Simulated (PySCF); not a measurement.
La₂F (charge +1): frequency calculation

- system: La₂F, charge +1
- method: RKS-based PBE0, F def2-TZVP, La def2-TZVP with ECP46; non-relativistic Hamiltonian with a scalar-relativistic core potential; density fitting (PySCF 2.14.0)

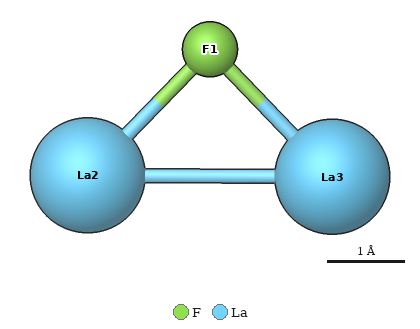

The structure as given in the input (ball-and-stick view, seen at a tilt; atoms are numbered from 1 in the order of the input). Sticks mark near contacts.

Key numbers

```csv
quantity,value
outcome,converged
total energy,−162.745343 hartree
HOMO,−7.54 eV
LUMO,−5.74 eV
zero-point energy,0.001878 hartree
"wavenumbers, lowest and highest",162 and 409 cm⁻¹
hardware,"4 threads of Arm Neoverse V1, 112 GiB of memory available, shared host"
wall time,43 s (CPU time 2.2 min)
peak memory,1.5 GiB
```

The input
```python
from pyscf import gto, scf, dft
mol = gto.M(atom='''
F      1.573186     0.000000     0.000000
La    -0.105161     1.592261     0.000000
La    -0.105161    -1.592261     0.000000''',
    basis={'F': 'def2-TZVP', 'La': 'def2-TZVP'},
    ecp={'La': 'def2-TZVP'},
    charge=1, spin=0)
mf = dft.RKS(mol, xc='PBE0')
mf.grids.atom_grid = (75, 302)
mf.grids.prune = None
aux = {'F': 'def2-universal-JKFIT', 'La': 'def2-universal-JKFIT'}
mf = mf.density_fit(auxbasis=aux)
mf.conv_tol = 1e-09
mf.diis_space = 10
mf.max_cycle = 60
mf.verbose = 4
mf.kernel()
```

The script is an equivalent of the set-up of the self-consistent field. The run itself was carried out by a driver, which started from the orbitals of the step before it where there was one and computed the further properties.

Run as:
```bash
OMP_NUM_THREADS=4 python axn.py task.json out
```

Log
```
init E= -162.745343022877
  HOMO = -0.277048652843163  LUMO = -0.210992092034719  gap/eV = 1.79749
cycle= 1 E= -162.745343022852  delta_E= 2.54e-11  |g|= 9.5e-06  |ddm|= 2.49e-05
  HOMO = -0.277049702092787  LUMO = -0.210992953556275  gap/eV = 1.79750
Extra cycle  E= -162.745343022601  delta_E= 2.51e-10  |g|= 2.43e-05  |ddm|= 6.94e-05
converged SCF energy = -162.745343022601
```

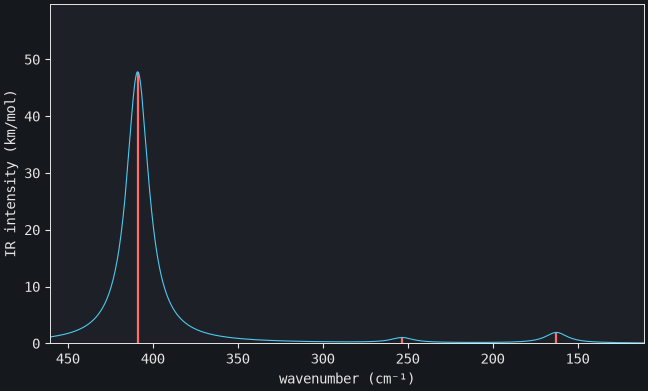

Harmonic infrared spectrum, unscaled: sticks (degenerate modes added up, dark ones marked on the axis) with a Lorentzian envelope of 16 cm⁻¹ full width, scaled to the tallest stick. 3 modes from 162 to 409 cm⁻¹, none imaginary. The strongest line is at 409 cm⁻¹ (48 km/mol). All modes, in cm⁻¹ (km/mol): 162 (1.9), 253 (0.9), 409 (48).

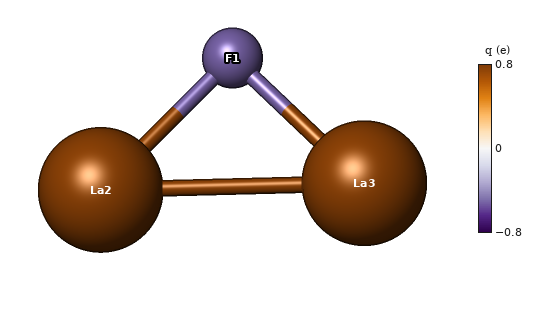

Mulliken charges, as the colour of each atom (ball-and-stick view, seen at a tilt; atoms are numbered from 1 in the order of the input). By element: F −0.52 and La +0.76 e.
